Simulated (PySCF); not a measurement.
C4H13FN2Si2

```xyz
22

C    -1.9047   -1.3611   -0.6905
N    -1.7328   -0.4303    0.4039
C    -0.8842    0.6914    0.0723
Si    0.8901    0.3843   -0.5005
F     1.7289    1.7503   -0.2735
N     1.5960   -0.8565    0.4574
Si    3.2683   -1.3268    0.4787
C    -1.6228    1.8511   -0.5465
C    -1.1706    1.9378    0.8719
H    -2.5817   -2.1545   -0.3771
H    -0.9612   -1.8108   -1.0352
H    -2.3535   -0.8273   -1.5276
H    -1.3648   -0.9164    1.2168
H     1.0747    0.1349   -1.9232
H     1.0178   -1.2675    1.1702
H     4.1150   -0.2336    0.9548
H     3.3120   -2.4680    1.3949
H     3.6297   -1.6973   -0.8893
H    -1.1159    2.4477   -1.2894
H    -2.6787    1.7198   -0.7262
H    -1.9228    1.8582    1.6422
H    -0.3492    2.5939    1.1151
```

Geometry: GFN2-xTB.

Level of theory: PBE0/pcSseg-1, SCF density, gas phase, non-relativistic in PySCF.

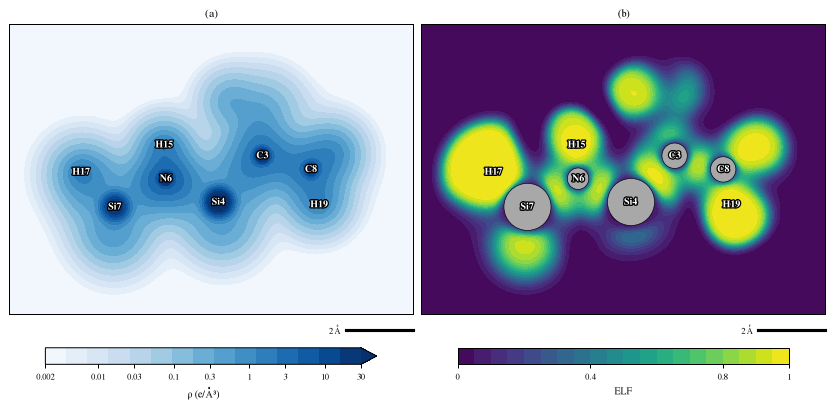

Figure 1. (a) electron density; (b) electron localisation function on the plane of atoms C3, Si4 and N6. Grey discs cover the atomic cores in the ELF map.

Read the bonding off the picture.

- The section cuts through C, Si, N and H sites.
- C–C (1.51 Å): ρ is about 1.6 e/Å³ halfway; the ELF peaks at about 0.85 between the atoms; a shared electron pair.
- Si–N (1.72 Å): ρ at the midpoint is about 1.1 e/Å³; the ELF peaks at about 0.90 between the atoms, as expected for a polar covalent bond.
- C–Si (1.89 Å): ρ at the midpoint is about 0.97 e/Å³; the ELF peaks at about 0.95 between the atoms (a shared electron pair).
- N–H (1.01 Å): ρ at the midpoint is about 2.8 e/Å³; the ELF climbs to about 1 towards the hydrogen, as it does in any bond to H (an ordinary covalent bond to hydrogen).
- C–H (1.08 Å): ρ is about 2 e/Å³ halfway; the ELF climbs to about 1 towards the hydrogen: a covalent bond by its length.

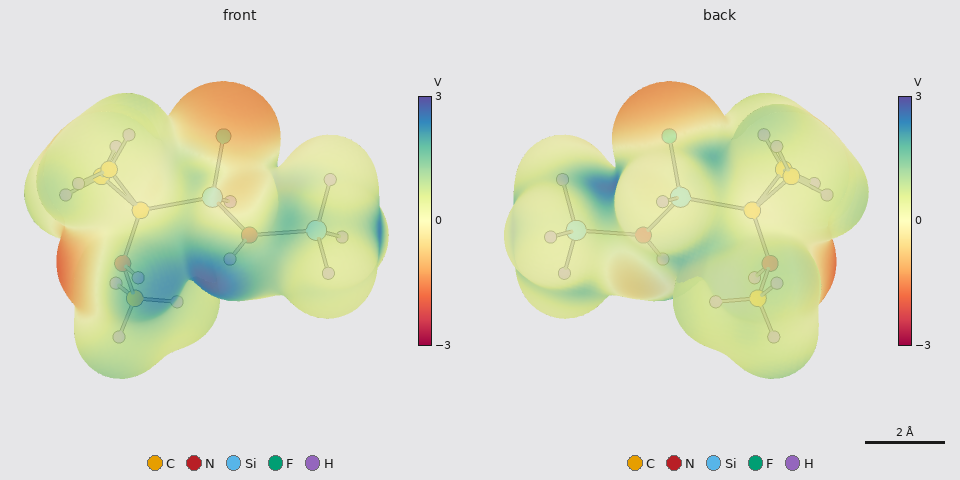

Figure 2. The molecular electrostatic potential painted on the density surface at 0.004 e/bohr³, seen from the front and from behind; the colour scale runs from red (negative) to blue (positive).

Where is the surface potential most negative and most positive?

The most negative region (about −1.6 V, or −37 kcal/mol for a unit charge) lies over N2, the most positive (about +2.6 V, or +60 kcal/mol for a unit charge) over Si4, Si7 and H15. N2 is a likely acceptor of a hydrogen bond.

How polar is the molecule by this calculation?

Its dipole moment is 2.16 D.

Timing: the PBE0/pcSseg-1 NMR shielding run behind this (22 atoms in its input) needed 1.7 min (wall time) on one thread of Arm Neoverse N1, with a peak memory of 1.1 GiB. The host was shared, so the time is rough.
